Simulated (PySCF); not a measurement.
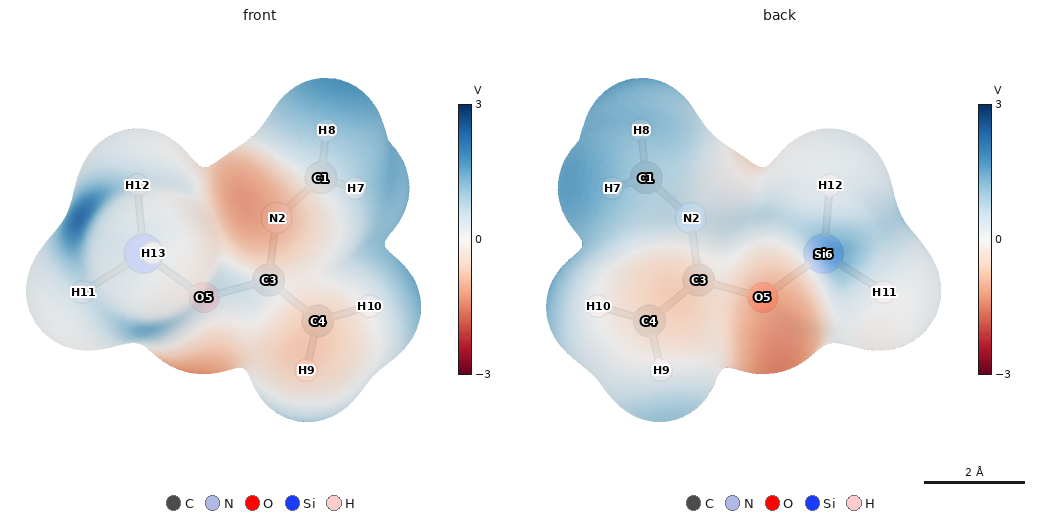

The picture shows: C3H7NOSi (SMILES C=NC(=C)O[SiH3]). The molecular electrostatic potential painted on the density surface at 0.004 e/bohr³, seen from the front and from behind; the colour scale runs from red (negative) to blue (positive).

Geometry: PBE0-D3(BJ)/def2-SVP.

Computed with PBE0/pcSseg-1, SCF density, gas phase, non-relativistic (PySCF).

```xyz
13

C    -1.6539   -1.1949    0.6825
N    -0.5659   -0.5601    0.5557
C    -0.3469    0.3315   -0.4996
C    -1.2458    1.1977   -0.9923
O     0.9257    0.2905   -0.9332
Si    2.1356   -0.5462   -0.0865
H    -2.4848   -1.1168   -0.0420
H    -1.7885   -1.8570    1.5480
H    -0.9487    1.9066   -1.7646
H    -2.2615    1.2290   -0.5999
H     3.3481   -0.2749   -0.9069
H     1.8890   -2.0156   -0.0513
H     2.3271   -0.0059    1.2881
```

**Which sites attract a positive test charge, and which a negative one?**

A positive charge is drawn to the negative regions and a negative charge to the positive ones. The most negative region (about −1.5 V) lies over O5, the most positive (about +2.1 V) over Si6. O5 is a likely acceptor of a hydrogen bond.

Time and hardware: the PBE0/pcSseg-1 NMR shielding run behind this (13 atoms in its input) took 15 s of wall time on one thread of Arm Neoverse V2, with a peak memory of 0.79 GiB. The host was shared with other jobs.
